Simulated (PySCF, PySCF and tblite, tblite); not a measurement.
# C₅H₉NS: a path driven as rotation about a bond, and NMR exchange

Aim: the barrier and rate of rotation about a bond in C₅H₉NS (`C=CN(C)C(C)=S`), and what it does to NMR lines.

Computed with tblite 0.8.0 (tight binding) and PySCF 2.14.0 (DFT, with response routines of our own); each step states its level. Atoms count from 0 throughout.

## (1) The starting structure

16 atoms, charge 0, multiplicity 1; geometry from: force field or distance geometry start.

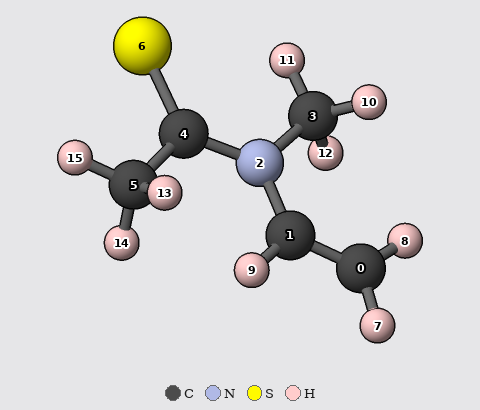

The starting geometry (carbon dark grey, nitrogen light blue, sulfur yellow, hydrogen pink), atoms numbered.

## (2) GFN2-xTB relaxation, start minimum

What the job is given:

```
{"job": {"xc": "GFN2-xTB", "basis": "xTB", "kind": "relax"}, "charge": 0, "multiplicity": 1}
C     -1.859200    -1.364500     0.055900
C     -0.598700    -0.949800    -0.010300
N     -0.136100     0.366300     0.022000
C     -1.174400     1.433700     0.102700
C      1.227400     0.697800    -0.039400
C      2.223000    -0.449400    -0.143500
S      1.877500     2.263100    -0.034500
H     -2.091000    -2.418500     0.038300
H     -2.709500    -0.693100     0.127500
H      0.154500    -1.735200    -0.064100
H     -1.843600     1.349000    -0.756000
H     -0.771900     2.434400     0.124100
H     -1.745900     1.292300     1.048500
H      2.043000    -1.034200    -1.049600
H      2.135100    -1.084500     0.741700
H      3.262100    -0.098500    -0.174700
```

On the command line:

```sh
$ OMP_NUM_THREADS=1 python ens_run.py task.json out
```

The driver reads the study from task.json and runs its stages one after another.

The program printed:

```text
step      E/eV     max force
  0    -583.13432    1.957
  1    -583.23268    1.085
  2    -583.28370    0.618
  3    -583.32209    0.630
  4    -583.35334    0.455
  5    -583.37000    0.379
  6    -583.38373    0.235
  7    -583.38931    0.194
  8    -583.39213    0.130
  9    -583.39392    0.093
 10    -583.39576    0.129
 11    -583.39751    0.112
 12    -583.39902    0.082
 13    -583.40020    0.082
 14    -583.40119    0.076
 15    -583.40197    0.087
 16    -583.40239    0.057
 17    -583.40254    0.032
 18    -583.40263    0.027
 19    -583.40273    0.029
 20    -583.40287    0.034
 21    -583.40302    0.040
 22    -583.40314    0.033
 23    -583.40324    0.020
 24    -583.40332    0.020
 25    -583.40337    0.015
 26    -583.40339    0.013
 27    -583.40341    0.010
 28    -583.40342    0.009
 29    -583.40344    0.009
 30    -583.40344    0.006
 31    -583.40345    0.005
 32    -583.40345    0.006
 33    -583.40346    0.007
 34    -583.40347    0.007
 35    -583.40347    0.005
 36    -583.40348    0.004
 37    -583.40348    0.004
 38    -583.40348    0.003
 39    -583.40348    0.002
```

Gain 0.269 eV; displacement 0.08 Å root mean square.

## (3) Relaxed scan, rotation

What the job is given:

```
{"job": {"xc": "GFN2-xTB", "basis": "xTB", "coordinate": [["t", [5, 4, 2, 1], 0.25], ["t", [5, 4, 2, 3], 0.25], ["t", [6, 4, 2, 1], 0.25], ["t", [6, 4, 2, 3], 0.25]], "kind": "drive"}, "charge": 0, "multiplicity": 1}
C     -1.867478    -1.333506     0.058687
C     -0.592639    -0.960476    -0.000218
N     -0.132350     0.346851     0.017535
C     -1.129892     1.391112     0.107400
C      1.182863     0.663214    -0.044720
C      2.196616    -0.436395    -0.135601
S      1.719910     2.221176    -0.024573
H     -2.115411    -2.378781     0.037377
H     -2.693318    -0.650818     0.127973
H      0.173185    -1.715083    -0.068748
H     -1.803256     1.338293    -0.748921
H     -0.628887     2.356784     0.110978
H     -1.703998     1.280091     1.028064
H      2.053292    -1.032587    -1.037109
H      2.147813    -1.092364     0.733894
H      3.185950     0.011433    -0.173429
```

The program printed:

```text
point  coordinate     E/eV
  0    104.400     -583.37665
  1    118.800     -583.29314
  2    133.200     -583.13974
  3    147.900     -582.92777
  4    163.200     -582.70248
  5    179.900     -582.62618
  6    196.300     -582.72332
  7    211.600     -582.90915
  8    226.300     -583.08513
  9    240.900     -583.24676
 10    255.300     -583.32326
 11    269.900     -583.34153
```

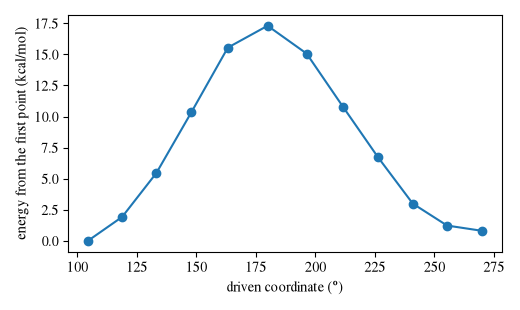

Energy along the scan.

## (4) Nudged elastic band, leg 1

Changed since step 3:

```diff
@@ -1,2 +1,2 @@
-{"job": {"xc": "GFN2-xTB", "basis": "xTB", "coordinate": [["t", [5, 4, 2, 1], 0.25], ["t", [5, 4, 2, 3], 0.25], ["t", [6, 4, 2, 1], 0.25], ["t", [6, 4, 2, 3], 0.25]], "kind": "drive"}, "charge": 0, "multiplicity": 1}
+{"job": {"xc": "GFN2-xTB", "basis": "xTB", "kind": "neb"}, "charge": 0, "multiplicity": 1}
 C     -1.867478    -1.333506     0.058687
```

The program printed:

```text
image   E - E0 / eV
  0       0.0000
  1       0.1569
  2       0.5649
  3       0.7842
  4       0.3866
  5       0.1547
  6       0.0609
```

Hardware: 1 thread of Intel Xeon Platinum 8488C, shared host.

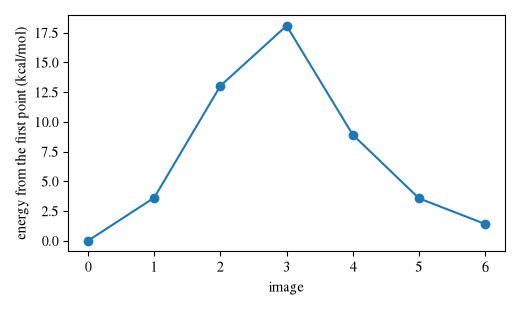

Energy along the band.

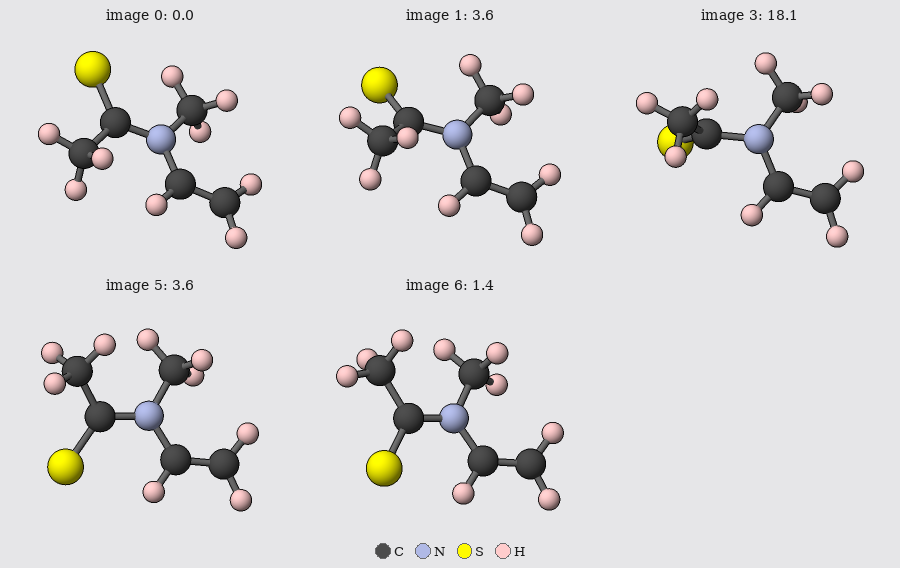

Images along the band, with energies in kcal/mol.

## (5) Saddle search, leg 1

What the job is given:

```
{"job": {"xc": "GFN2-xTB", "basis": "xTB", "kind": "saddle"}, "charge": 0, "multiplicity": 1}
C     -2.081662    -1.277545     0.434370
C     -0.777457    -1.036875     0.488082
N     -0.123274     0.067295    -0.028456
C     -0.896090     1.217533    -0.449746
C      1.178730     0.341640     0.439866
C      2.263776     0.030123    -0.531461
S      1.469431     0.911033     1.933670
H     -2.469205    -2.214374     0.788110
H     -2.793630    -0.581885     0.031209
H     -0.097612    -1.769328     0.903267
H     -1.551885     0.927519    -1.270906
H     -0.216630     1.994621    -0.796381
H     -1.502573     1.620129     0.369287
H      1.920268     0.181808    -1.552939
H      2.520700    -1.026796    -0.426657
H      3.157112     0.615102    -0.331314
```

The program printed:

```text
step      E/eV     max force
  0    -582.61933   0.0367
  1    -582.62290   0.1170
  2    -582.62024   0.0472
  3    -582.62138   0.0230
  4    -582.62429   0.0712
  5    -582.62206   0.0203
  6    -582.62391   0.0220
  7    -582.62554   0.0359
  8    -582.62700   0.0364
  9    -582.62818   0.0297
 10    -582.62944   0.0898
 11    -582.62887   0.0136
 12    -582.62963   0.0164
 13    -582.63030   0.0229
 14    -582.63091   0.0370
 15    -582.63149   0.0318
 16    -582.63216   0.0224
 17    -582.63262   0.0622
 18    -582.63245   0.0098
 19    -582.63274   0.0200
 20    -582.63291   0.0241
 21    -582.63299   0.0062
 22    -582.63299   0.0022
lowest wavenumbers (cm-1): -140.9 82.8 121.6 167.3 176.3 202.3
```

Hardware: 1 thread of Intel Xeon Platinum 8488C, shared host.

Point group C1; 1 imaginary mode, 141i cm⁻¹, carried by C3, C5, S6, C1. Steps downhill from it reached both ends.

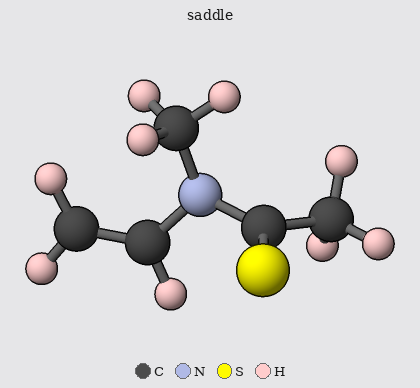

The saddle point.

## (6) Saddle search, other pyramid

What the job is given:

```
{"job": {"xc": "GFN2-xTB", "basis": "xTB", "kind": "saddle"}, "charge": 0, "multiplicity": 1}
C     -1.502617     0.550111    -2.025710
C     -0.595378     0.863372    -1.109746
N     -0.118514     0.041698    -0.098242
C     -0.426935    -1.373262    -0.147877
C      1.161321     0.353533     0.415449
C      2.289123     0.033235    -0.498838
S      1.374369     1.011574     1.885292
H     -1.849130     1.297338    -2.714902
H     -1.936121    -0.428129    -2.118708
H     -0.183056     1.863054    -1.063600
H     -1.509082    -1.495938    -0.134385
H     -0.007044    -1.855375     0.733943
H     -0.018994    -1.855079    -1.043415
H      2.144790     0.541630    -1.452773
H      2.292343    -1.037664    -0.707186
H      3.240181     0.325190    -0.063167
```

The program printed:

```text
step      E/eV     max force
  0    -582.57794   0.3398
  1    -582.59868   0.1124
  2    -582.60117   0.0421
  3    -582.60156   0.0291
  4    -582.60163   0.0221
  5    -582.60166   0.0051
  6    -582.60166   0.0000
lowest wavenumbers (cm-1): -151.6 70.2 109.4 161.0 176.4 209.4
```

Point group C1; 1 imaginary mode, 152i cm⁻¹, carried by C3, C5, S6, C1. Steps downhill from it reached both ends.

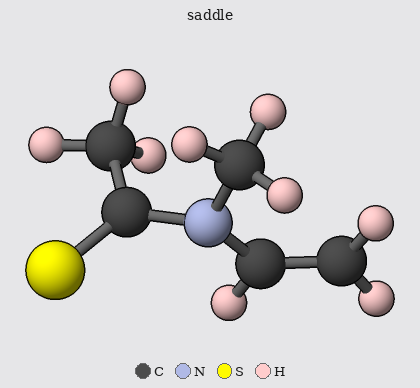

The saddle point.

## (7) Shieldings, start: B3LYP/pcSseg-1

What the job is given:

```
{"job": {"kind": "nmr", "xc": "B3LYP", "basis": "pcSseg-1", "pop": false}, "charge": 0, "multiplicity": 1}
C     -1.867478    -1.333506     0.058687
C     -0.592639    -0.960476    -0.000218
N     -0.132350     0.346851     0.017535
C     -1.129892     1.391112     0.107400
C      1.182863     0.663214    -0.044720
C      2.196616    -0.436395    -0.135601
S      1.719910     2.221176    -0.024573
H     -2.115411    -2.378781     0.037377
H     -2.693318    -0.650818     0.127973
H      0.173185    -1.715083    -0.068748
H     -1.803256     1.338293    -0.748921
H     -0.628887     2.356784     0.110978
H     -1.703998     1.280091     1.028064
H      2.053292    -1.032587    -1.037109
H      2.147813    -1.092364     0.733894
H      3.185950     0.011433    -0.173429
```

The program printed:

```text
coarse grid: 13696 points
cycle   1  E = -648.7093116218  dE =  9.301e-01  |g| = 5.396e-01  |ddm| = 3.618e+00
cycle   2  E = -648.5139446634  dE =  1.954e-01  |g| = 1.035e+00  |ddm| = 1.663e+00
cycle   3  E = -648.7805423380  dE = -2.666e-01  |g| = 2.087e-01  |ddm| = 1.212e+00
cycle   4  E = -648.7917174292  dE = -1.118e-02  |g| = 4.508e-02  |ddm| = 2.577e-01
cycle   5  E = -648.7922199384  dE = -5.025e-04  |g| = 1.654e-02  |ddm| = 7.350e-02
cycle   6  E = -648.7922993117  dE = -7.937e-05  |g| = 4.698e-03  |ddm| = 2.430e-02
cycle   7  E = -648.7923046446  dE = -5.333e-06  |g| = 1.115e-03  |ddm| = 4.739e-03
final grid: 127128 points
cycle   8  E = -648.8462481951  dE = -3.942e-05  |g| = 6.831e-03  |ddm| = 3.156e-02
cycle   9  E = -648.8462355321  dE =  1.266e-05  |g| = 9.535e-03  |ddm| = 1.399e-02
cycle  10  E = -648.8462580653  dE = -2.253e-05  |g| = 2.763e-03  |ddm| = 1.158e-02
cycle  11  E = -648.8462600682  dE = -2.003e-06  |g| = 2.402e-04  |ddm| = 3.009e-03
cycle  12  E = -648.8462600790  dE = -1.072e-08  |g| = 1.243e-04  |ddm| = 4.123e-04
cycle  13  E = -648.8462600831  dE = -4.175e-09  |g| = 4.152e-05  |ddm| = 1.835e-04
cycle  14  E = -648.8462600836  dE = -4.197e-10  |g| = 1.310e-05  |ddm| = 4.386e-05
converged SCF energy = -648.8462600836

GIAO shielding tensors (ppm)
atom      isotropic    diamagn.    paramagn.     s11        s22        s33       span
  0 C       83.472     254.882    -171.411      1.660     83.951    164.803    163.143
  1 C       42.131     254.489    -212.358    -64.847     60.146    131.094    195.941
  2 N       67.930     331.945    -264.015    -56.006     87.867    171.930    227.936
  3 C      146.177     246.124     -99.947    124.229    142.463    171.838     47.610
  4 C      -27.680     253.312    -280.992   -184.996     -7.173    109.128    294.124
  5 C      148.150     248.675    -100.525    125.248    142.828    176.373     51.125
  6 S       14.181    1057.879   -1043.698   -559.408     69.088    532.864   1092.272
  7 H       27.368      29.780      -2.412     25.326     26.632     30.145      4.819
  8 H       27.450      32.506      -5.056     24.855     25.510     31.986      7.131
  9 H       24.710      34.263      -9.553     20.525     22.990     30.614     10.089
 10 H       29.254      30.924      -1.670     25.433     27.206     35.122      9.690
 11 H       25.198      30.170      -4.972     17.677     26.928     30.990     13.313
 12 H       29.252      30.926      -1.674     25.429     27.204     35.124      9.695
 13 H       29.263      30.401      -1.138     25.029     28.698     34.061      9.032
 14 H       29.264      30.415      -1.150     25.019     28.710     34.064      9.044
 15 H       28.444      28.964      -0.520     22.996     30.343     31.994      8.998
```

It took 20 s on 1 thread of Intel Xeon Platinum 8488C, shared host; peak memory 0.76 GiB.

Key values: HOMO -5.77 eV, LUMO -1.51 eV; dipole 3.49 D.

## (8) Shieldings, saddle of leg 1: B3LYP/pcSseg-1

What the job is given:

```
{"job": {"kind": "nmr", "xc": "B3LYP", "basis": "pcSseg-1", "pop": false}, "charge": 0, "multiplicity": 1}
C     -2.067332    -1.278791     0.491482
C     -0.760322    -1.052544     0.464257
N     -0.118514     0.041698    -0.098242
C     -0.913117     1.187903    -0.491331
C      1.161321     0.353533     0.415449
C      2.289123     0.033235    -0.498838
S      1.374369     1.011574     1.885292
H     -2.443612    -2.202129     0.890565
H     -2.795977    -0.583712     0.118025
H     -0.067461    -1.782945     0.861702
H     -1.644410     0.868729    -1.232688
H     -0.257417     1.932086    -0.941438
H     -1.433965     1.642209     0.358890
H      2.144790     0.541630    -1.452773
H      2.292343    -1.037664    -0.707186
H      3.240181     0.325190    -0.063167
```

The program printed:

```text
coarse grid: 13696 points
cycle   1  E = -648.6834537178  dE =  8.813e-01  |g| = 5.390e-01  |ddm| = 3.626e+00
cycle   2  E = -648.5261165633  dE =  1.573e-01  |g| = 9.639e-01  |ddm| = 1.352e+00
cycle   3  E = -648.7474403562  dE = -2.213e-01  |g| = 2.376e-01  |ddm| = 1.039e+00
cycle   4  E = -648.7621902129  dE = -1.475e-02  |g| = 5.164e-02  |ddm| = 2.976e-01
cycle   5  E = -648.7628671203  dE = -6.769e-04  |g| = 1.665e-02  |ddm| = 7.637e-02
cycle   6  E = -648.7629375879  dE = -7.047e-05  |g| = 4.652e-03  |ddm| = 2.123e-02
cycle   7  E = -648.7629419676  dE = -4.380e-06  |g| = 1.807e-03  |ddm| = 4.594e-03
final grid: 127128 points
cycle   8  E = -648.8170966782  dE = -3.445e-05  |g| = 7.228e-03  |ddm| = 2.556e-02
cycle   9  E = -648.8170768877  dE =  1.979e-05  |g| = 1.127e-02  |ddm| = 1.600e-02
cycle  10  E = -648.8171073023  dE = -3.041e-05  |g| = 3.166e-03  |ddm| = 1.285e-02
cycle  11  E = -648.8171098630  dE = -2.561e-06  |g| = 3.437e-04  |ddm| = 3.122e-03
cycle  12  E = -648.8171098832  dE = -2.022e-08  |g| = 1.694e-04  |ddm| = 3.946e-04
cycle  13  E = -648.8171098899  dE = -6.617e-09  |g| = 4.732e-05  |ddm| = 1.957e-04
cycle  14  E = -648.8171098905  dE = -6.468e-10  |g| = 1.085e-05  |ddm| = 7.240e-05
converged SCF energy = -648.8171098905

GIAO shielding tensors (ppm)
atom      isotropic    diamagn.    paramagn.     s11        s22        s33       span
  0 C       96.655     254.832    -158.177      5.737    112.747    171.481    165.744
  1 C       34.482     254.011    -219.529    -79.728     52.489    130.685    210.414
  2 N      129.655     331.938    -202.283     63.465    133.521    191.979    128.514
  3 C      142.669     246.994    -104.325    110.680    143.050    174.276     63.597
  4 C      -95.604     256.239    -351.843   -312.129    -74.720    100.036    412.165
  5 C      135.470     245.830    -110.360    111.216    116.069    179.124     67.907
  6 S     -574.685    1057.766   -1632.451  -1682.409   -624.970    583.326   2265.735
  7 H       27.776      29.617      -1.841     25.892     26.532     30.904      5.012
  8 H       27.916      32.990      -5.075     25.315     26.054     32.378      7.064
  9 H       25.880      32.675      -6.795     22.835     24.885     29.920      7.086
 10 H       28.935      31.789      -2.854     25.765     26.502     34.538      8.774
 11 H       29.243      31.256      -2.012     24.992     28.558     34.179      9.187
 12 H       29.148      31.093      -1.945     25.380     27.474     34.588      9.208
 13 H       28.789      29.536      -0.747     25.822     28.270     32.275      6.453
 14 H       28.845      29.610      -0.764     25.920     28.213     32.404      6.484
 15 H       28.393      29.010      -0.617     25.118     28.537     31.524      6.406
```

Wall time 27 s (1 thread of Intel Xeon Platinum 8488C, shared host); peak memory 0.79 GiB.

In short: HOMO -5.79 eV, LUMO -2.45 eV; dipole 2.11 D.

Orbitals, density, ELF and potential are computed afterwards from the orbital file.

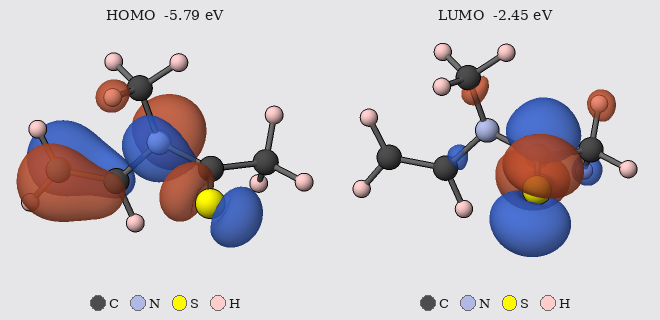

B3LYP/pcSseg-1 orbitals near the gap, drawn at the value that encloses 70 % of each; the two colours are the two signs.

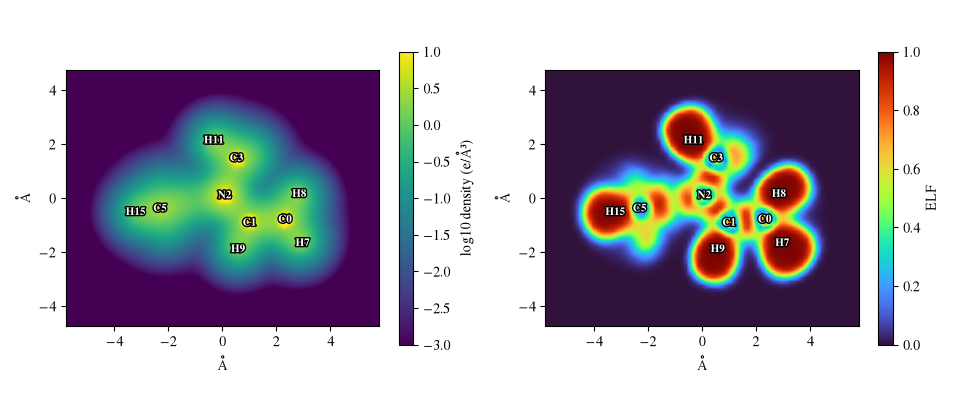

Density (left) and ELF (right) in a plane through or near 10 of the atoms.

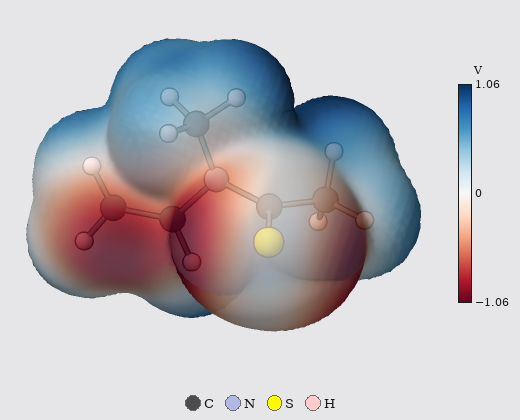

The potential that a unit positive charge feels on the 0.002 e/bohr³ surface, from -1.06 V near S6 to 1.03 V near H11.

## (9) Shieldings, end: B3LYP/pcSseg-1

What the job is given:

```
{"job": {"kind": "nmr", "xc": "B3LYP", "basis": "pcSseg-1", "pop": false}, "charge": 0, "multiplicity": 1}
C     -2.283796    -0.953687     0.743479
C     -0.971527    -0.871016     0.917198
N     -0.088329    -0.086197     0.185074
C     -0.645849     0.877231    -0.738922
C      1.250190    -0.264486     0.305864
C      2.157933     0.544129    -0.568670
S      1.919868    -1.335992     1.362150
H     -2.860902    -1.596446     1.381938
H     -2.833210    -0.422989    -0.013641
H     -0.477805    -1.458690     1.677300
H     -0.868552     0.412202    -1.703101
H      0.037867     1.706680    -0.894581
H     -1.568997     1.273145    -0.317988
H      1.890587     0.443817    -1.620243
H      3.175466     0.189820    -0.428742
H      2.127609     1.600388    -0.297382
```

The program printed:

```text
coarse grid: 13696 points
cycle   1  E = -648.7065901781  dE =  9.272e-01  |g| = 5.340e-01  |ddm| = 3.620e+00
cycle   2  E = -648.5107076250  dE =  1.959e-01  |g| = 1.032e+00  |ddm| = 1.711e+00
cycle   3  E = -648.7781336129  dE = -2.674e-01  |g| = 2.076e-01  |ddm| = 1.239e+00
cycle   4  E = -648.7891714269  dE = -1.104e-02  |g| = 4.552e-02  |ddm| = 2.565e-01
cycle   5  E = -648.7897048506  dE = -5.334e-04  |g| = 1.400e-02  |ddm| = 7.164e-02
cycle   6  E = -648.7897577468  dE = -5.290e-05  |g| = 4.855e-03  |ddm| = 2.174e-02
cycle   7  E = -648.7897633459  dE = -5.599e-06  |g| = 1.214e-03  |ddm| = 4.901e-03
final grid: 127128 points
cycle   8  E = -648.8436866556  dE = -3.556e-05  |g| = 6.883e-03  |ddm| = 2.619e-02
cycle   9  E = -648.8436718591  dE =  1.480e-05  |g| = 9.978e-03  |ddm| = 1.465e-02
cycle  10  E = -648.8436966501  dE = -2.479e-05  |g| = 2.893e-03  |ddm| = 1.211e-02
cycle  11  E = -648.8436988154  dE = -2.165e-06  |g| = 2.332e-04  |ddm| = 3.059e-03
cycle  12  E = -648.8436988267  dE = -1.136e-08  |g| = 9.235e-05  |ddm| = 3.795e-04
cycle  13  E = -648.8436988288  dE = -2.087e-09  |g| = 3.315e-05  |ddm| = 1.498e-04
cycle  14  E = -648.8436988290  dE = -2.478e-10  |g| = 1.361e-05  |ddm| = 3.889e-05
converged SCF energy = -648.8436988290

GIAO shielding tensors (ppm)
atom      isotropic    diamagn.    paramagn.     s11        s22        s33       span
  0 C       82.473     255.569    -173.095     -8.782     89.816    166.387    175.169
  1 C       35.786     250.781    -214.995    -80.486     50.576    137.267    217.753
  2 N       75.678     331.976    -256.299    -67.594    117.791    176.835    244.429
  3 C      146.646     248.309    -101.663    127.736    138.055    174.146     46.410
  4 C      -27.698     253.550    -281.248   -190.975     -0.865    108.745    299.720
  5 C      145.689     248.599    -102.910    119.489    142.787    174.792     55.303
  6 S       56.304    1058.276   -1001.972   -457.511     32.708    593.716   1051.228
  7 H       27.168      28.778      -1.611     25.025     26.187     30.292      5.266
  8 H       27.314      33.052      -5.738     24.774     25.361     31.808      7.034
  9 H       22.800      31.619      -8.819     16.515     21.564     30.320     13.804
 10 H       28.837      31.662      -2.825     25.587     26.046     34.878      9.291
 11 H       28.279      32.430      -4.151     23.184     29.777     31.875      8.691
 12 H       28.647      32.233      -3.586     24.399     28.330     33.213      8.814
 13 H       29.430      30.632      -1.202     24.917     29.469     33.905      8.988
 14 H       28.551      28.782      -0.232     23.376     30.157     32.119      8.743
 15 H       29.147      29.917      -0.770     25.195     28.646     33.600      8.405
```

Run time: 22 s. Hardware: 1 thread of Intel Xeon Platinum 8488C, shared host; peak memory 0.8 GiB.

Key values: HOMO -5.71 eV, LUMO -1.43 eV; dipole 4.45 D.

(Continued in part 2 of 2.)
